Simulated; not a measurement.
# C8H22N2NiS2: what the fields show

Input file:

```
crystal:
  periodic: [false, false, false]
  atoms:
    - {symbol: Ni, position_ang: [-0.370007, -0.374880, -0.003385]}
    - {symbol: N, position_ang: [1.671810, -0.302023, -0.109925]}
    - {symbol: C, position_ang: [2.211138, -0.763814, 1.184561]}
    - {symbol: C, position_ang: [2.194401, -1.162629, -1.190198]}
    - {symbol: C, position_ang: [2.005824, 1.115261, -0.374692]}
    - {symbol: C, position_ang: [1.080140, 2.017757, 0.416613]}
    - {symbol: N, position_ang: [-0.328750, 1.666270, 0.130312]}
    - {symbol: C, position_ang: [-0.782818, 2.215923, -1.162586]}
    - {symbol: C, position_ang: [-1.209973, 2.161723, 1.206776]}
    - {symbol: H, position_ang: [3.326088, -0.715364, 1.193066]}
    - {symbol: H, position_ang: [1.882428, -1.810405, 1.337620]}
    - {symbol: H, position_ang: [1.816934, -0.146500, 2.013411]}
    - {symbol: H, position_ang: [3.306741, -1.100360, -1.243800]}
    - {symbol: H, position_ang: [1.762711, -0.843335, -2.158140]}
    - {symbol: H, position_ang: [1.866377, -2.200421, -0.979593]}
    - {symbol: H, position_ang: [1.877208, 1.293453, -1.461106]}
    - {symbol: H, position_ang: [3.074389, 1.332604, -0.138151]}
    - {symbol: H, position_ang: [1.284431, 3.092220, 0.195742]}
    - {symbol: H, position_ang: [1.247041, 1.878425, 1.503490]}
    - {symbol: H, position_ang: [-0.750882, 3.331473, -1.155845]}
    - {symbol: H, position_ang: [-1.822483, 1.874023, -1.332959]}
    - {symbol: H, position_ang: [-0.149627, 1.841931, -1.988831]}
    - {symbol: H, position_ang: [-1.165035, 3.274075, 1.275584]}
    - {symbol: H, position_ang: [-2.240108, 1.820968, 0.979481]}
    - {symbol: H, position_ang: [-0.895761, 1.722090, 2.172809]}
    - {symbol: S, position_ang: [-2.549352, -0.398134, -0.218047]}
    - {symbol: C, position_ang: [-3.220753, -1.127328, 1.317663]}
    - {symbol: H, position_ang: [-2.745870, -2.113694, 1.491974]}
    - {symbol: H, position_ang: [-4.314489, -1.256863, 1.186971]}
    - {symbol: H, position_ang: [-3.048898, -0.476797, 2.201450]}
    - {symbol: S, position_ang: [-0.364287, -2.557421, 0.180120]}
    - {symbol: C, position_ang: [-1.052156, -3.212670, -1.381450]}
    - {symbol: H, position_ang: [-2.042296, -2.750103, -1.567190]}
    - {symbol: H, position_ang: [-1.166975, -4.310457, -1.272774]}
    - {symbol: H, position_ang: [-0.387131, -3.015019, -2.248971]}
basis:
  gaussian: {orbitals: def2-TZVP, fitting: {mean_field: def2-universal-jkfit}, initial_orbitals: start.molden}
hamiltonian: {xc: pbe0, dispersion: d4}
scf: {omitted_lower_state_checks: [starts]}
output: {orbitals: {seedname: orbitals}}
```

Command:

```sh
dft run in.yaml --threads 2 --pin off --events-out ev --progress --plain --max-ram 32768MiB --backend cuda --devices 0, --max-vram 18GiB
```

Geometry: PBE-D4/def2-SVP.

Method: RKS PBE0-D4/def2-TZVP.

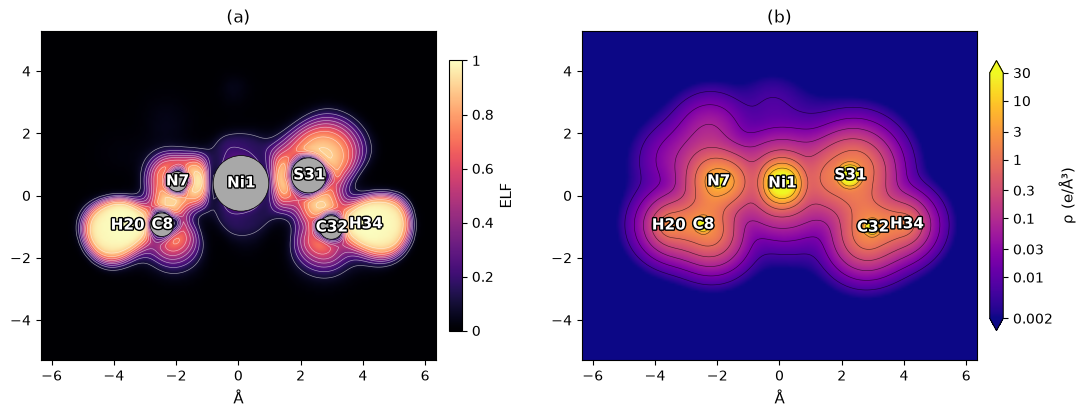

Figure 1. (a) electron localisation function; (b) electron density on the plane of atoms N7, C8 and H20. Grey discs cover the atomic cores in the ELF map.

Describe what can be read from this map.

Answer. The plane passes through Ni, N, C, H and S nuclei.
C–N (1.48 Å): the density is about 1.9 e/Å³ at the midpoint; the ELF peaks at about 0.90 between the atoms: a covalent bond.
C–S (1.83 Å): ρ at the midpoint is about 1.2 e/Å³; the ELF peaks at about 0.90 between the atoms; a shared electron pair.
Ni–N (2.05 Å): ρ is about 0.54 e/Å³ halfway; the ELF peaks at about 0.95 in the valence shell of N, 0.7 Å from its nucleus, and is about 0.25 at the midpoint.
Ni–S (2.19 Å): ρ at the midpoint is about 0.68 e/Å³; the ELF peaks at about 0.90 in the valence shell of S, 0.9 Å from its nucleus, and is about 0.65 at the midpoint.
C–H (1.12 Å): ρ is about 1.9 e/Å³ halfway; the ELF climbs to about 1 towards the hydrogen, as it does in any bond to H; a covalent bond by its length.

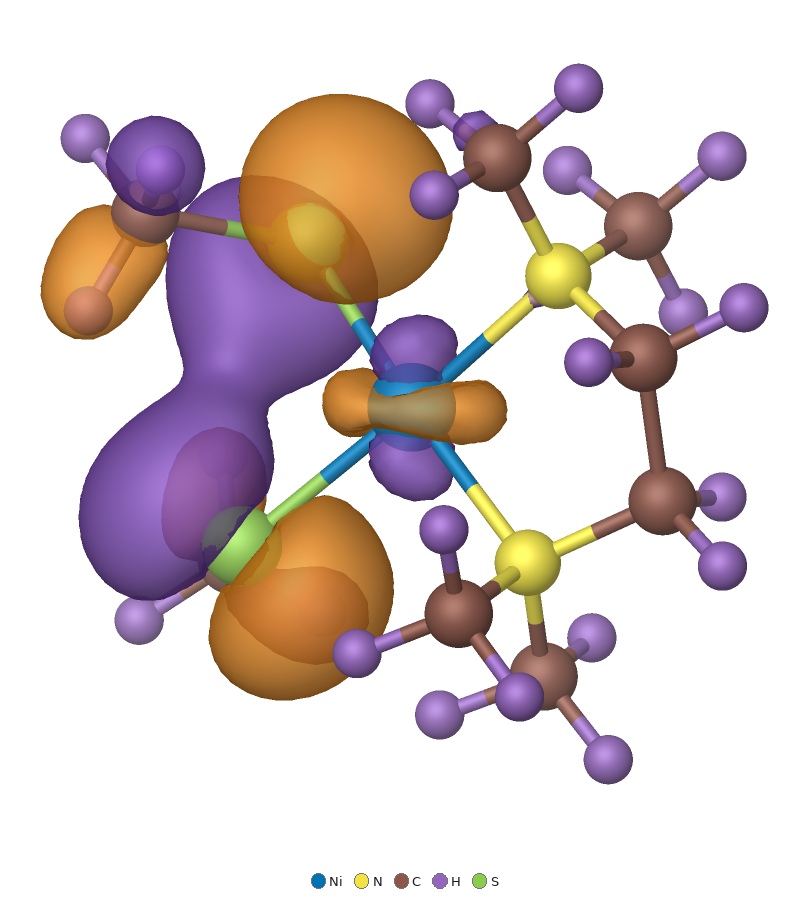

Figure 2. The HOMO−1 at ±0.1 Å⁻³ᐟ² (orange and purple are the two phases), seen at a tilt.

What is the character of this orbital?

Answer. By Hirshfeld shares it lies mainly on S26 (about 35 %), S31 (about 35 %) and Ni1 (about 10 %). Its energy is −4.92 eV.

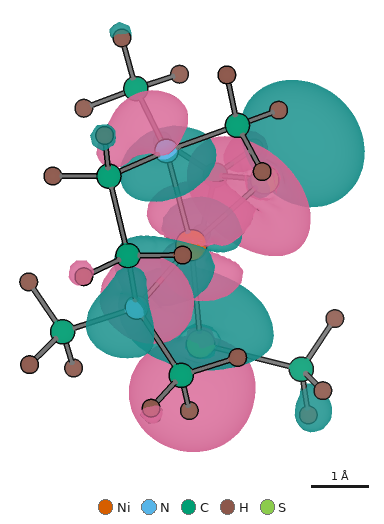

Figure 3. The LUMO at ±0.06 Å⁻³ᐟ² (teal and pink are the two phases), seen at an oblique angle.

Where does this orbital lie, and at what energy?

Answer. It lies mainly on Ni1 (about 55 %), S31 (about 15 %) and S26 (about 15 %). Its energy is −0.83 eV.

Time and hardware: the PBE0-D4/def2-TZVP single point behind this (35 atoms in its input) took 7.5 s of wall time on one NVIDIA H100 GPU, with 2 threads of AMD EPYC 7R13. The host and GPU were shared with other jobs. The program was a development build.
